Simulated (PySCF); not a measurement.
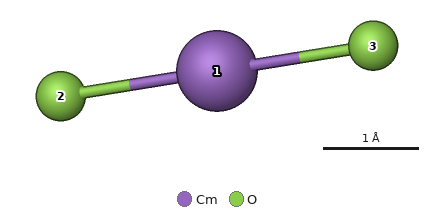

*The structure as given in the input (ball-and-stick view, seen at a tilt; atoms are numbered from 1 in the order of the input). Sticks mark near contacts.*

## CmO2 (charge −1): single-point calculation

CmO2, charge −1, multiplicity 8, computed with UKS PBE0, Cm Stuttgart RSC 1997 with ECP60, O def2-SVP; non-relativistic Hamiltonian with a scalar-relativistic core potential; density fitting (PySCF 2.14.0).

It belongs to a series of runs on one base structure; here: finer grid at the relaxed geometry.

**Input file**
```python
mol = gto.M(atom='''
Cm     0.00000     0.00000     0.00000
O      0.00000     0.00000     1.86668
O     -0.00000    -0.00000    -1.86668''',
    basis={'Cm': 'Stuttgart RSC 1997', 'O': 'def2-SVP'},
    ecp={'Cm': 'Stuttgart RSC 1997'},
    charge=-1, spin=7)
mf = dft.UKS(mol, xc='PBE0')
mf.grids.atom_grid = (75, 302)  # f atoms: at least (60, 302), unpruned
mf = mf.density_fit()  # Cm AutoAux, O def2-universal-JKFIT
mf.conv_tol = 1e-09; mf.max_cycle = 55
mf.kernel(dm0)
```

The script is an equivalent of the set-up of the self-consistent field. The run itself was carried out by a driver, which started from the orbitals of the step before it where there was one and computed the further properties.

Hardware: 4 threads of AMD EPYC (Zen 3), 64 GiB of memory available, shared host.

Command:
```bash
OMP_NUM_THREADS=4 python <driver script>
```

**Log**
```
init E= -789.251619966338
  HOMO = 0.014220213683  LUMO = 0.0743006959386  gap/eV = 1.63487
cycle= 1 E= -789.251620133226  delta_E= -1.67e-07  |g|= 0.000103  |ddm|= 0.00489
  HOMO = 0.0141520890612  LUMO = 0.0742749818896  gap/eV = 1.63603
cycle= 2 E= -789.251620141155  delta_E= -7.93e-09  |g|= 0.00014  |ddm|= 0.000942
  HOMO = 0.0141569642546  LUMO = 0.0742751755881  gap/eV = 1.63590
cycle= 3 E= -789.251620148316  delta_E= -7.16e-09  |g|= 3.81e-05  |ddm|= 0.000287
  HOMO = 0.0141564967925  LUMO = 0.0742744284991  gap/eV = 1.63589
cycle= 4 E= -789.251620148643  delta_E= -3.28e-10  |g|= 4.01e-05  |ddm|= 0.000193
  HOMO = 0.0141547354826  LUMO = 0.0742737317616  gap/eV = 1.63592
cycle= 5 E= -789.251620149427  delta_E= -7.84e-10  |g|= 6.37e-06  |ddm|= 0.000129
  HOMO = 0.0141524911763  LUMO = 0.0742731287894  gap/eV = 1.63597
Extra cycle  E= -789.251620149463  delta_E= -3.57e-11  |g|= 9.78e-06  |ddm|= 7.31e-05
converged SCF energy = -789.251620149463  <S^2> = 15.91253  2S+1 = 8.0405299
```

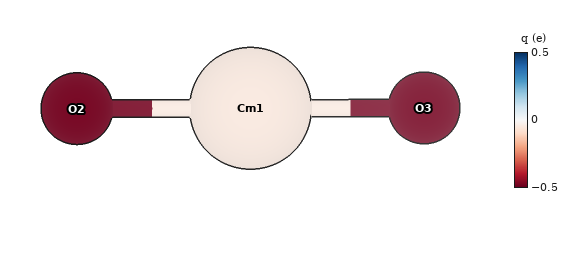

*Mulliken charges, as the colour of each atom (ball-and-stick view, seen at a tilt; atoms are numbered from 1 in the order of the input).*

By element: Cm −0.05 and O −0.48 e.

**Summary**

- outcome: converged
- total energy: −789.251620 hartree
- ⟨S²⟩: 15.913
- largest force (length of the vector): 0.002 eV/Å
- wall time: 14 s (CPU time 55 s)
- peak memory: 1 GiB

**Remarks**

The highest filled orbital lies above zero: either the extra electron isn't bound at this level, or the self-interaction error of the functional lifts the level.
